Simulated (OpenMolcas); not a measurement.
**A workflow on C2H3O2 (SMILES [CH2]C(=O)O)**

Wanted: a series of 10 runs (UHF/ANO-RCC-MB, CASSCF(5,4)/ANO-RCC-VDZP, CASPT2[IPEA 0](5,4)/ANO-RCC-VDZP, MC-PDFT[tOPBE](5,4)/ANO-RCC-VDZP, MC-PDFT[tPBE](5,4)/ANO-RCC-VDZP, RASPT2(5,8)/ANO-RCC-VDZP, SC-NEVPT2(5,4)/ANO-RCC-VDZP) of C2H3O2. 

The results are computed with OpenMolcas 26.06.

### 1 The molecule

C2H3O2 has 7 atoms, charge 0, and is taken as a doublet. As SMILES, `[CH2]C(=O)O`. The coordinates come from a PBE0-D4/def2-TZVP relaxation.

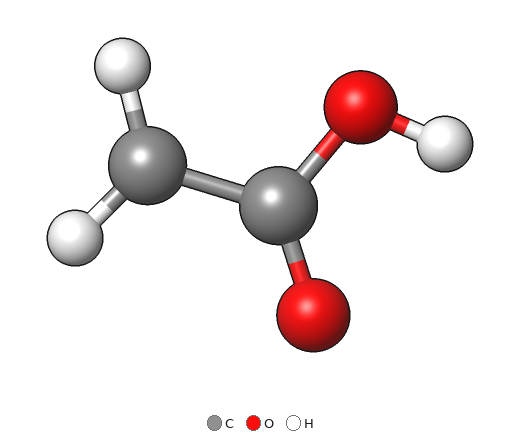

The structure, seen from a chosen angle (carbon grey, oxygen red, hydrogen white).

### 2 A single-point energy at UHF/ANO-RCC-MB (DKH2) (run 1)

Input file input.xyz:

```xyz
7

C     -0.514300     0.928600     0.016900
C     -0.023600    -0.417400    -0.139200
O     -0.630900    -1.312700    -0.683900
O      1.205900    -0.593500     0.390500
H     -1.492200     1.160900    -0.377700
H      0.077200     1.684500     0.513800
H      1.439200    -1.518500     0.234100
```

Input file step1.inp:

```
* C2H3O2 Hartree-Fock

&GATEWAY
  Coord = input.xyz
  Basis = ANO-RCC-MB
  Group = NoSym

&SEWARD

&SCF
  UHF
  Spin = 2
  PrOrbitals = 1
```

Started as:

```console
$ export MOLCAS_MEM=1860
$ pymolcas step1.inp > step1.log
```

Log:

```text
--- Start Module: gateway ---
[...]
--- Stop Module: gateway /rc=_RC_ALL_IS_WELL_ ---
--- Start Module: seward ---
[...]
      Basis functions           23
--- Stop Module: seward /rc=_RC_ALL_IS_WELL_ ---
[...]
--- Start Module: scf ---
[...]
       Convergence after  16 Iterations
[...]
::    Total SCF energy                               -227.0506921886
[...]
      Total spin, S                                     0.5880287515
[...]
      Total electronic charge=   31.000000
      Total            charge=   -0.000000
[...]
      Dipole Moment (debye):
      Origin of the operator (angstrom)=    0.0469   -0.3900   -0.0981
                   X=  3.2150E-01               Y=  7.6408E-01               Z=  3.7192E-01           Total=  9.0858E-01
      Quadrupole Moment (debye*angstrom):
[...]
--- Stop Module: scf /rc=_RC_ALL_IS_WELL_ ---
[...]
```

Run time: 2 s. Hardware: 1 thread of Intel Xeon 6975P-C (Granite Rapids), shared host; peak memory 0.38 GiB.

### 3 The vertical excitations at CASSCF(5,4)/ANO-RCC-VDZP (DKH2, RICD fitting, 6 states averaged) (run 2)

input.xyz is that of step 2.

Input file step2.inp:

```
&GATEWAY
Coord
input.xyz
Basis
ANO-RCC-MB
Group
NoSym
&SEWARD
&RASSCF
FileOrb
$CurrDir/step1.UnaOrb
Alter
1
1 8 14
Spin
2
Nactel
5 0 0
Inactive
13
Ras2
4
CIRoot
6 6 1
OrbListing
Nothing
>>> COPY $Project.RunFile RUNFIL1
>>> COPY $Project.RasOrb INPORB
&GATEWAY
Coord
input.xyz
Basis
ANO-RCC-VDZP
Group
NoSym
RICD
&SEWARD
>>> COPY $Project.RunFile RUNFIL2
&EXPBAS
&RASSCF
FileOrb
$Project.ExpOrb
Spin
2
Nactel
5 0 0
Inactive
13
Ras2
4
CIRoot
6 6 1
OrbListing
Few
OrbAppear
Compact
```

Started as:

```console
$ export MOLCAS_MEM=1860
$ pymolcas step2.inp > step2.log
```

Log:

```text
--- Start Module: gateway ---
[...]
--- Stop Module: gateway /rc=_RC_ALL_IS_WELL_ ---
[...]
      Basis functions           23
[...]
      Number of active orbitals                  4
[...]
      Spin quantum number                      0.5
[...]
      Active orbitals                            4
[...]
      Number of CSFs                            20
[...]
      Number of root(s) required                 6
[...]
      Convergence after 14 iterations
[...]
      Natural orbitals and occupation numbers for root  1
      sym 1:   1.996895   1.911600   1.004675   0.086830
      Natural orbitals and occupation numbers for root  2
      sym 1:   1.992393   1.071808   1.601049   0.334750
      Natural orbitals and occupation numbers for root  3
      sym 1:   1.202669   1.935245   1.487034   0.375051
[...]
::    RASSCF root number  1 Total energy:   -227.06141848
::    RASSCF root number  2 Total energy:   -226.91794896
[...]
      Basis functions           71
[...]
--- Start Module: expbas ---
[...]
--- Start Module: rasscf ---
[...]
      Convergence after 48 iterations
[...]
      Natural orbitals and occupation numbers for root  3
      sym 1:   1.999941   1.091489   1.586530   0.322040
      Natural orbitals and occupation numbers for root  4
      sym 1:   1.000004   1.999699   1.000622   0.999676
      Natural orbitals and occupation numbers for root  5
      sym 1:   1.997958   1.574465   0.819781   0.607796
      Natural orbitals and occupation numbers for root  6
      sym 1:   1.000000   1.993756   1.621180   0.385064
[...]
::    RASSCF root number  3 Total energy:   -227.25250365
::    RASSCF root number  4 Total energy:   -227.17311692
::    RASSCF root number  5 Total energy:   -227.04741742
::    RASSCF root number  6 Total energy:   -227.01125140
[...]
      Total electronic charge=   31.000000
      Total            charge=   -0.000000
[...]
```

It took 9.6 s on 1 thread of Intel Xeon 6975P-C (Granite Rapids), shared host; peak memory 0.38 GiB.

The roots found:

```csv
excited state,energy (eV)
1,2.488
2,4.229
3,6.390
4,9.810
5,10.794
```

Runs 3 to 8 aren't shown in full; the table further down has their settings and results.

### 4 The vertical excitations at RASPT2(5,8)/ANO-RCC-VDZP (DKH2, RICD fitting, ipea shift 0.25 Eh, pt2 variant SS, 6 states averaged) (run 9)

input.xyz is that of step 3.

Input file step9.inp:

```
&GATEWAY
 Coord=input.xyz
 Basis=ANO-RCC-VDZP
 Group=NoSym
 RICD

&SEWARD

&RASSCF
 FileOrb=$CurrDir/step2.RasOrb
 Spin=2
 Nactel=5 2 2
 Inactive=13
 Ras1=2
 Ras2=1
 Ras3=5
 CIRoot=6 6 1
 OrbListing=Few
 OrbAppear=Compact

&CASPT2
 Multistate=all
 NoMultistate
```

Started as:

```console
$ export MOLCAS_MEM=1860
$ pymolcas step9.inp > step9.log
```

Log:

```text
--- Start Module: gateway ---
[...]
--- Stop Module: gateway /rc=_RC_ALL_IS_WELL_ ---
[...]
      Basis functions           71
[...]
      Number of active orbitals                  8
[...]
      Spin quantum number                      0.5
[...]
      Active orbitals                            8
[...]
      Number of CSFs                           208
[...]
      Number of root(s) required                 6
[...]
      Convergence after129 iterations
[...]
      Natural orbitals and occupation numbers for root  1
      sym 1:   1.981563   1.946390   1.003142   0.048646   0.000051   0.017877   0.002170   0.000162
      Natural orbitals and occupation numbers for root  2
      sym 1:   0.996270   1.988365   1.928118   0.075575   0.000064   0.004113   0.007474   0.000021
      Natural orbitals and occupation numbers for root  3
      sym 1:   1.990236   1.067600   1.681140   0.246063   0.000080   0.008839   0.005272   0.000770
      Natural orbitals and occupation numbers for root  4
      sym 1:   0.997678   1.989932   1.002812   0.998317   0.000754   0.003478   0.006974   0.000054
      Natural orbitals and occupation numbers for root  5
      sym 1:   1.990752   1.874141   0.121751   0.005694   0.991567   0.009415   0.000927   0.005751
      Natural orbitals and occupation numbers for root  6
      sym 1:   1.036435   1.961039   0.988823   0.043778   0.954526   0.005422   0.006282   0.003693
[...]
::    RASSCF root number  1 Total energy:   -227.45038630
::    RASSCF root number  2 Total energy:   -227.32849967
[...]
      Total electronic charge=   31.000000
      Total            charge=   -0.000000
[...]
::    CASPT2 Root  3     Total energy:   -227.85415930
::    CASPT2 Root  4     Total energy:   -227.76820316
::    CASPT2 Root  5     Total energy:   -227.75225423
::    CASPT2 Root  6     Total energy:   -227.73306011
[...]
```

It took 51 s on 1 thread of Intel Xeon 6975P-C (Granite Rapids), shared host; peak memory 0.082 GiB.

The roots found:

```csv
excited state,energy (eV)
1,2.596
2,4.554
3,6.893
4,7.327
5,7.849
```

### 5 The vertical excitations at SC-NEVPT2(5,4)/ANO-RCC-VDZP (DKH2, RICD fitting, pt2 variant QD-SC-NEVPT2, 6 states averaged) (run 10)

input.xyz is that of step 4.

Input file step10.input:

```
* C2H3O2 NEVPT2

&GATEWAY
 Coord=input.xyz
 Basis=ANO-RCC-VDZP
 Group=NoSym
 RICD

&SEWARD

&RASSCF
 FileOrb=$CurrDir/step2.RasOrb
 Spin=2
 Nactel=5 0 0
 Inactive=13
 Ras2=4
 CIRoot=6 6 1
 OrbListing=Few
 OrbAppear=Compact

&CASPT2
 SC-NEVPT2
 Multistate=all
```

Started as:

```console
$ export MOLCAS_MEM=1860
$ pymolcas step10.input > step10.log
```

Log:

```text
--- Start Module: gateway ---
[...]
      Basis functions           71
[...]
--- Start Module: rasscf ---
[...]
      Number of active orbitals                  4
[...]
      Spin quantum number                      0.5
[...]
      Active orbitals                            4
[...]
      Number of CSFs                            20
[...]
      Number of root(s) required                 6
[...]
      Convergence after  4 iterations
[...]
      Natural orbitals and occupation numbers for root  1
      sym 1:   1.999734   1.927752   1.004118   0.068396
      Natural orbitals and occupation numbers for root  2
      sym 1:   1.000000   1.998816   1.915775   0.085409
      Natural orbitals and occupation numbers for root  3
      sym 1:   1.999941   1.091492   1.586524   0.322043
      Natural orbitals and occupation numbers for root  4
      sym 1:   1.000004   1.999699   1.000622   0.999675
      Natural orbitals and occupation numbers for root  5
      sym 1:   1.997958   1.574462   0.819779   0.607800
      Natural orbitals and occupation numbers for root  6
      sym 1:   1.000000   1.993756   1.621174   0.385070
      ************************************************************************************************************************
      *                                                    Final results                                                     *
[...]
::    RASSCF root number  1 Total energy:   -227.40792598
::    RASSCF root number  2 Total energy:   -227.31649141
[...]
      Total electronic charge=   31.000000
      Total            charge=   -0.000000
[...]
::    QD-SC-NEVPT2 Root  3     Total energy:   -227.85216182
::    QD-SC-NEVPT2 Root  4     Total energy:   -227.75898652
::    QD-SC-NEVPT2 Root  5     Total energy:   -227.75592262
::    QD-SC-NEVPT2 Root  6     Total energy:   -227.67956068
[...]
```

Wall time 5.1 s (1 thread of Intel Xeon 6975P-C (Granite Rapids), shared host); peak memory 0.082 GiB.

The roots found:

```csv
excited state,energy (eV)
1,2.893
2,4.766
3,7.302
4,7.385
5,9.463
```

### 6 All runs side by side

```csv
run,level,swaps,integral approximation,partner,energy (Eh),dipole moment (D) of the reference,wall time
1,UHF/ANO-RCC-MB (DKH2),–,none,base,-227.050692,0.91,2 s
2,"CASSCF(5,4)/ANO-RCC-VDZP (DKH2, RICD fitting, 6 states averaged)",1,RICD,base,-227.407927,1.31,9.6 s
3,"CASSCF(5,4)/ANO-RCC-VDZP (DKH2, RICD fitting, 6 states averaged)",0,RICD,base,-227.407926,1.31,3.9 s
4,"CASPT2[IPEA 0](5,4)/ANO-RCC-VDZP (DKH2, RICD fitting, ipea shift 0 Eh, pt2 variant SS, sigma1 shift 0.2)",0,RICD,C2–O4 2.70 Å,-227.867579,6.23,4.2 s
5,"CASPT2[IPEA 0](5,4)/ANO-RCC-VDZP (DKH2, RICD fitting, ipea shift 0 Eh, pt2 variant MS, 6 states averaged)",0,RICD,base,-228.035327,1.31,6.9 s
6,"MC-PDFT[tOPBE](5,4)/ANO-RCC-VDZP (DKH2, RICD fitting, 6 states averaged)",0,RICD,base,-228.508762,–,14 s
7,"CASSCF(5,4)/ANO-RCC-VDZP (DKH2, RICD fitting, root 4, 6 states averaged)",0,RICD,base,-227.173117,–,7.2 s
8,"MC-PDFT[tPBE](5,4)/ANO-RCC-VDZP (DKH2, RICD fitting)",0,RICD,base,-228.352034,1.54,11 s
9,"RASPT2(5,8)/ANO-RCC-VDZP (DKH2, RICD fitting, ipea shift 0.25 Eh, pt2 variant SS, 6 states averaged)",0,RICD,base,-228.021502,1.93,51 s
10,"SC-NEVPT2(5,4)/ANO-RCC-VDZP (DKH2, RICD fitting, pt2 variant QD-SC-NEVPT2, 6 states averaged)",0,RICD,base,-228.027324,1.31,5.1 s
```

### 7 Outcome

| quantity | value |
| --- | --- |
| run 10, SC-NEVPT2(5,4)/ANO-RCC-VDZP: energy of the lowest of 6 roots | -228.02732 Eh |
| run 10, SC-NEVPT2(5,4)/ANO-RCC-VDZP: dipole moment (CASSCF density) | 1.31 D |
| run 10, SC-NEVPT2(5,4)/ANO-RCC-VDZP: lowest excitation energy within this active space | 2.89 eV |

What this shows: In run 1 the basis is minimal, so the values are rough. Spin contamination of the reference: run 1 ⟨S²⟩ = 0.93. All runs together took 1.9 min, the longest 51 s.
